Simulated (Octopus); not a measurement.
**A workflow on CBr2Cl2 (dibromodichloromethane)**

We compute energy and gradient (singlet CBr2Cl2, PZ81 LDA), then energy and forces (triplet CBr2Cl2, UPZ81 LDA), then energy and gradient (singlet CBr2Cl2, PZ81 LDA), then energy and forces (triplet CBr2Cl2, UPZ81 LDA) of CBr2Cl2. The setting varied is the grid spacing. 

Program for the calculation: Octopus 16.4.

6 further runs of the same task are left out: 3 that didn't finish, 3 set aside as unsound or not needed.

**1. The molecule**

The species is CBr2Cl2 (5 atoms), meant as a singlet with charge 0. SMILES: `ClC(Cl)(Br)Br`. The shape is that of a PBE0-D4/def2-TZVP optimisation.

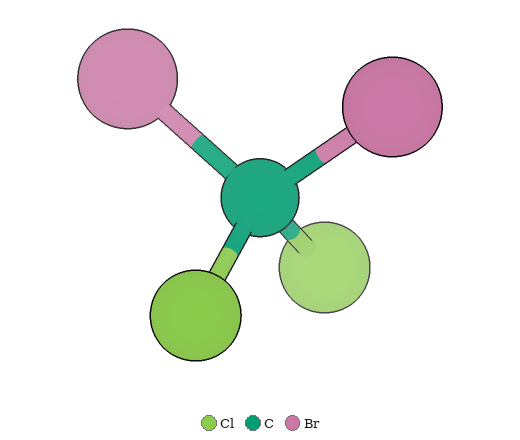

Viewed from a chosen angle; chlorine green, carbon teal, bromine pink.

**2. Energy and gradient at PZ81 LDA (scalar, in the pseudopotentials, pseudodojo_pbe potentials, box margin 4 angstrom, extra states 0, grid spacing 0.221 angstrom, mix field default) (run 1)**

Input file geometry.xyz:

```xyz
5

Cl     0.565920    -0.917160     1.419960
C     -0.019580    -0.000060     0.042560
Cl    -1.446880     0.914840     0.497160
Br    -0.464880    -1.216860    -1.401740
Br     1.365420     1.219240    -0.557940
```

Started as:

```console
$ OMP_NUM_THREADS=1 octopus > gs.log
```

The program printed:

```text
Version                : 16.4
************************** Calculation Mode **************************
Input: [CalculationMode = gs]
Input: [SpinComponents = unpolarized]
******************************* Space ********************************
Octopus will run in 3 dimension(s).
Octopus will treat the system as periodic in 0 dimension(s).
Input: [AllElectronType = no]
Input: [PseudopotentialSet = pseudodojo_pbe]
Reading Coordinates from geometry.xyz
****************************** Species *******************************
  Species 'Cl'
    type             : pseudopotential
    file format      : UPF2
    valence charge   : 7.0
    atomic number    :  17
    form on file     : kleinman-bylander
    lmax             : 2
    llocal           : -1
    projectors per l : 2
    total projectors : 6
    application form : kleinman-bylander
    orbitals         :  4
    bound orbitals   :  4
  Species 'C'
    type             : pseudopotential
    file format      : UPF2
    valence charge   : 4.0
    atomic number    :   6
    form on file     : kleinman-bylander
    lmax             : 1
    llocal           : -1
    projectors per l : 2
    total projectors : 4
    application form : kleinman-bylander
    orbitals         :  4
    bound orbitals   :  4
  Species 'Br'
    type             : pseudopotential
    file format      : UPF2
    valence charge   : 7.0
    atomic number    :  35
    form on file     : kleinman-bylander
    lmax             : 2
    llocal           : -1
    projectors per l : 2
    total projectors : 6
    application form : kleinman-bylander
    orbitals         :  4
    bound orbitals   :  4
***************************** Symmetries *****************************
Symmetry elements :
Symmetry group    : C1
Input: [CurvMethod = curv_affine]
Input: [DerivativesStencil = stencil_star]
Input: [SmearingFunction = semiconducting]
Input: [SymmetrizeDensity = no]
******************************* States *******************************
Total electronic charge  =       32.000
Number of states         =       16
States block-size        =        4
************************** Parallelization ***************************
Info: Octopus will run in *serial*
******************************** Grid ********************************
Simulation Box:
  Type = minimum
  Radius  [A] =   4.000
Main mesh:
  Spacing [A] = ( 0.221, 0.221, 0.221)    volume/point [A^3] =      0.01079
  # inner mesh =      55219
  # total mesh =      83765
  Grid Cutoff [eV] =   769.906690    Grid Cutoff [Ry] =    56.587103
Input: [StatesPack = yes]
** Warning:
**   The XCFunctional that you selected does not match the one used
**   to generate the pseudopotentials.
Input: [StatesOrthogonalization = cholesky_serial]
**************************** Theory Level ****************************
Input: [TheoryLevel = kohn_sham]
Exchange-correlation:
  Exchange
    Slater exchange (LDA)
  Correlation
    Perdew & Zunger (Modified) (LDA)
****************************** Hartree *******************************
Input: [DressedOrbitals = no]
The chosen Poisson solver is 'interpolating scaling functions'
Input: [FilterPotentials = filter_TS]
Info: Pseudopotential for Cl
  Radii for localized parts:
    local part     =  1.2 A
    non-local part =  1.4 A
    orbitals       =  4.2 A
Info: Pseudopotential for C
  Radii for localized parts:
    local part     =  1.2 A
    non-local part =  1.0 A
    orbitals       =  4.8 A
Info: Pseudopotential for Br
  Radii for localized parts:
    local part     =  1.2 A
    non-local part =  1.5 A
    orbitals       =  4.5 A
Input: [RelativisticCorrection = non_relativistic]
Input: [DFTULevel = dft_u_none]
Input: [MagneticConstrain = 0]
****************** Approximate memory requirements *******************
Mesh
  global  :       0.6 MiB
  local   :       2.6 MiB
  total   :       3.2 MiB
States
  real    :      10.2 MiB (par_kpoints + par_states + par_domains)
  complex :      20.5 MiB (par_kpoints + par_states + par_domains)
Info: Generating external potential
      done.
Input: [InteractionTiming = timing_exact]
Info: Octopus initialization completed.
Info: Starting calculation mode.
Info: Allocating ground state wave-functions
      Block       1 contains       4 states:       1 -       4
      Block       2 contains       4 states:       5 -       8
      Block       3 contains       4 states:       9 -      12
      Block       4 contains       4 states:      13 -      16
Info: Ground-state allocation done.
Info: Could not find 'restart/gs' directory for restart.
Info: No restart information will be read.
** Warning:
**   Unable to read wavefunctions.
**   Starting from scratch!
**************************** Eigensolver *****************************
Input: [Eigensolver = cg]
Input: [Preconditioner = pre_filter]
Input: [PreconditionerFilterFactor = 0.5000]
Input: [SubspaceDiagonalization = standard]
Input: [MixField = potential] (what to mix during SCF cycles)
Input: [MixingScheme = broyden]
Info: Mixing uses    4 steps and restarts after   20 steps.
Input: [LCAOStart = lcao_states]
Input: [LCAOScaleFactor = 1.000]
Input: [LCAOMaximumOrbitalRadius = 10.58 A]
Info: Double-precision storage for     4 extra orbitals will be allocated.
Info: Unnormalized total charge =     31.997829
Info: Renormalized total charge =     32.000000
Info: Setting up Hamiltonian.
Info: Performing initial LCAO calculation with     20 orbitals.
Info: Getting Hamiltonian matrix elements.
Eigenvalues [eV]
 #st  Spin   Eigenvalue      Occupation
   1   --   -24.269759       2.000000
   2   --   -21.829964       2.000000
   3   --   -21.176739       2.000000
   4   --   -20.837644       2.000000
   5   --   -15.583857       2.000000
   6   --   -12.264001       2.000000
   7   --   -12.053982       2.000000
   8   --   -11.911245       2.000000
   9   --    -9.257419       2.000000
  10   --    -9.236260       2.000000
  11   --    -8.600925       2.000000
  12   --    -8.390609       2.000000
  13   --    -8.290704       2.000000
  14   --    -7.765661       2.000000
  15   --    -7.592769       2.000000
  16   --    -7.429658       2.000000
Info: Ground-state restart information will be written to 'restart/gs'.
Info: SCF using real wavefunctions.
Info: Starting SCF iteration.
*********************** SCF CYCLE ITER #    1 ************************
 etot  = -1.90378023E+03 abs_ev   =  4.87E+00 rel_ev   =  1.16E-02
 ediff =        7.00E+01 abs_dens =  2.47E+00 rel_dens =  7.71E-02
Converged eigenvectors: 0
#  State  Eigenvalue [eV]  Occupation    Error
      1      -24.487115    2.000000   ( 3.2E-02)
      2      -21.931926    2.000000   ( 3.0E-02)
      3      -21.246706    2.000000   ( 2.3E-02)
      4      -20.895276    2.000000   ( 2.0E-02)
      5      -15.906740    2.000000   ( 3.8E-02)
      6      -12.600286    2.000000   ( 3.9E-02)
      7      -12.368411    2.000000   ( 3.8E-02)
      8      -12.209359    2.000000   ( 3.7E-02)
      9       -9.386711    2.000000   ( 2.5E-02)
     10       -9.378026    2.000000   ( 2.6E-02)
     11       -8.716028    2.000000   ( 2.5E-02)
     12       -8.521665    2.000000   ( 2.7E-02)
     13       -8.412954    2.000000   ( 2.2E-02)
     14       -7.795222    2.000000   ( 1.2E-02)
     15       -7.615783    2.000000   ( 1.0E-02)
     16       -7.451932    2.000000   ( 1.3E-02)
                                                                     ^
*********************** SCF CYCLE ITER #    2 ************************
 etot  = -1.92524918E+03 abs_ev   =  5.72E-01 rel_ev   =  1.37E-03
 ediff =        7.89E-01 abs_dens =  6.54E-01 rel_dens =  2.05E-02
Converged eigenvectors: 0
#  State  Eigenvalue [eV]  Occupation    Error
      1      -24.679368    2.000000   ( 5.5E-03)
      2      -21.920002    2.000000   ( 5.6E-03)
      3      -21.264121    2.000000   ( 4.9E-03)
      4      -20.916877    2.000000   ( 4.5E-03)
      5      -16.032070    2.000000   ( 6.2E-03)
      6      -12.762217    2.000000   ( 7.8E-03)
      7      -12.551691    2.000000   ( 7.5E-03)
      8      -12.401161    2.000000   ( 7.4E-03)
      9       -9.308749    2.000000   ( 4.0E-03)
     10       -9.300173    2.000000   ( 4.0E-03)
     11       -8.647400    2.000000   ( 4.8E-03)
     12       -8.499032    2.000000   ( 5.2E-03)
     13       -8.372149    2.000000   ( 3.5E-03)
     14       -7.687215    2.000000   ( 2.7E-03)
     15       -7.511655    2.000000   ( 2.2E-03)
     16       -7.356167    2.000000   ( 2.5E-03)
                                                                     ^
[eigenvalue tables of the cycles between left out]
*********************** SCF CYCLE ITER #    3 ************************
 etot  = -1.91949027E+03 abs_ev   =  2.67E+00 rel_ev   =  6.43E-03
 ediff =        2.12E-01 abs_dens =  8.80E-02 rel_dens =  2.75E-03
*********************** SCF CYCLE ITER #    4 ************************
 etot  = -1.89133376E+03 abs_ev   =  9.42E+00 rel_ev   =  2.32E-02
 ediff =        1.03E+00 abs_dens =  5.34E-01 rel_dens =  1.67E-02
*********************** SCF CYCLE ITER #    5 ************************
 etot  = -1.89658507E+03 abs_ev   =  2.35E+00 rel_ev   =  5.75E-03
 ediff =        1.93E-01 abs_dens =  1.10E-01 rel_dens =  3.43E-03
*********************** SCF CYCLE ITER #    6 ************************
 etot  = -1.90483923E+03 abs_ev   =  2.38E+00 rel_ev   =  5.80E-03
 ediff =        3.03E-01 abs_dens =  1.51E-01 rel_dens =  4.71E-03
*********************** SCF CYCLE ITER #    7 ************************
 etot  = -1.90570202E+03 abs_ev   =  1.10E-01 rel_ev   =  2.66E-04
 ediff =        3.17E-02 abs_dens =  2.23E-02 rel_dens =  6.97E-04
*********************** SCF CYCLE ITER #    8 ************************
 etot  = -1.90592546E+03 abs_ev   =  8.48E-03 rel_ev   =  2.06E-05
 ediff =        8.21E-03 abs_dens =  7.10E-03 rel_dens =  2.22E-04
*********************** SCF CYCLE ITER #    9 ************************
 etot  = -1.90460896E+03 abs_ev   =  3.97E-01 rel_ev   =  9.65E-04
 ediff =        4.84E-02 abs_dens =  2.34E-02 rel_dens =  7.32E-04
*********************** SCF CYCLE ITER #   10 ************************
 etot  = -1.90488943E+03 abs_ev   =  1.36E-01 rel_ev   =  3.31E-04
 ediff =        1.03E-02 abs_dens =  5.02E-03 rel_dens =  1.57E-04
*********************** SCF CYCLE ITER #   11 ************************
 etot  = -1.90511147E+03 abs_ev   =  7.47E-02 rel_ev   =  1.82E-04
 ediff =        8.16E-03 abs_dens =  3.97E-03 rel_dens =  1.24E-04
*********************** SCF CYCLE ITER #   12 ************************
 etot  = -1.90502642E+03 abs_ev   =  3.21E-02 rel_ev   =  7.82E-05
 ediff =        3.13E-03 abs_dens =  1.35E-03 rel_dens =  4.23E-05
*********************** SCF CYCLE ITER #   13 ************************
 etot  = -1.90501080E+03 abs_ev   =  2.81E-03 rel_ev   =  6.84E-06
 ediff =        5.74E-04 abs_dens =  3.48E-04 rel_dens =  1.09E-05
*********************** SCF CYCLE ITER #   14 ************************
 etot  = -1.90503652E+03 abs_ev   =  1.10E-02 rel_ev   =  2.67E-05
 ediff =        9.45E-04 abs_dens =  4.39E-04 rel_dens =  1.37E-05
*********************** SCF CYCLE ITER #   15 ************************
 etot  = -1.90502095E+03 abs_ev   =  6.27E-03 rel_ev   =  1.53E-05
 ediff =        5.72E-04 abs_dens =  2.54E-04 rel_dens =  7.93E-06
*********************** SCF CYCLE ITER #   16 ************************
 etot  = -1.90501944E+03 abs_ev   =  1.34E-04 rel_ev   =  3.25E-07
 ediff =        5.57E-05 abs_dens =  3.76E-05 rel_dens =  1.17E-06
*********************** SCF CYCLE ITER #   17 ************************
 etot  = -1.90501973E+03 abs_ev   =  1.87E-04 rel_ev   =  4.54E-07
 ediff =        1.06E-05 abs_dens =  1.52E-05 rel_dens =  4.76E-07
Converged eigenvectors: 0
#  State  Eigenvalue [eV]  Occupation    Error
      1      -24.336483    2.000000   ( 2.9E-07)
      2      -21.660132    2.000000   ( 8.1E-07)
      3      -21.045503    2.000000   ( 1.8E-07)
      4      -20.718761    2.000000   ( 8.4E-07)
      5      -15.836689    2.000000   ( 5.5E-07)
      6      -12.562128    2.000000   ( 1.2E-06)
      7      -12.331643    2.000000   ( 7.2E-07)
      8      -12.170234    2.000000   ( 1.6E-07)
      9       -9.060424    2.000000   ( 2.7E-07)
     10       -9.040082    2.000000   ( 2.1E-07)
     11       -8.413564    2.000000   ( 2.3E-07)
     12       -8.302945    2.000000   ( 1.7E-07)
     13       -8.152122    2.000000   ( 5.7E-07)
     14       -7.447131    2.000000   ( 2.8E-07)
     15       -7.274755    2.000000   ( 1.9E-07)
     16       -7.123292    2.000000   ( 4.0E-07)
                                                                     ^
*********************** SCF CYCLE ITER #   18 ************************
 etot  = -1.90501973E+03 abs_ev   =  1.08E-05 rel_ev   =  2.63E-08
 ediff =        9.51E-08 abs_dens =  2.58E-06 rel_dens =  8.07E-08
Converged eigenvectors: 0
#  State  Eigenvalue [eV]  Occupation    Error
      1      -24.336483    2.000000   ( 1.3E-07)
      2      -21.660130    2.000000   ( 2.1E-08)
      3      -21.045503    2.000000   ( 8.0E-08)
      4      -20.718762    2.000000   ( 7.6E-08)
      5      -15.836689    2.000000   ( 1.9E-07)
      6      -12.562127    2.000000   ( 1.8E-07)
      7      -12.331644    2.000000   ( 1.9E-07)
      8      -12.170235    2.000000   ( 9.1E-08)
      9       -9.060423    2.000000   ( 5.1E-08)
     10       -9.040081    2.000000   ( 7.6E-08)
     11       -8.413563    2.000000   ( 8.8E-08)
     12       -8.302944    2.000000   ( 8.4E-08)
     13       -8.152122    2.000000   ( 6.5E-08)
     14       -7.447130    2.000000   ( 1.4E-07)
     15       -7.274755    2.000000   ( 1.1E-07)
     16       -7.123293    2.000000   ( 1.3E-07)
                                                                     ^
Info: SCF converged in   18 iterations
** Warning:
**   Some of the states are not fully converged!
Info: Number of matrix-vector products:       2658
Octopus emitted 3 warnings.
```

It took 5.4 s on 1 thread of AMD EPYC 9R45 (Zen 5), shared host; peak memory 0.078 GiB.

(Continued in part 2 of 4.)
